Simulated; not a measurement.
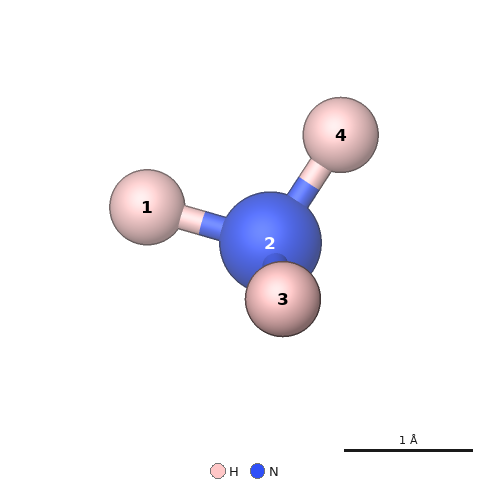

Orthographic view. Depth is shown by fading: the farther an atom, the more it takes the colour of the background. Computed geometry: PBE0-D4/def2-TZVP optimisation.

Write a Z-matrix (Å, degrees) in the order of the atom numbers, with these reference atoms: 2 to 1; 3 to 2, 1; 4 to 2, 1, 3.

```
H  
N    1   1.013
H    2   1.013   1   107.1
H    2   1.013   1   107.1   3  -114.5
```

The PBE0-D4/def2-TZVP relaxation behind this (4 atoms in its input) took 0.7 s of wall time on 4 threads of AMD EPYC 7R13. The host was shared with other jobs. The program was a development build.
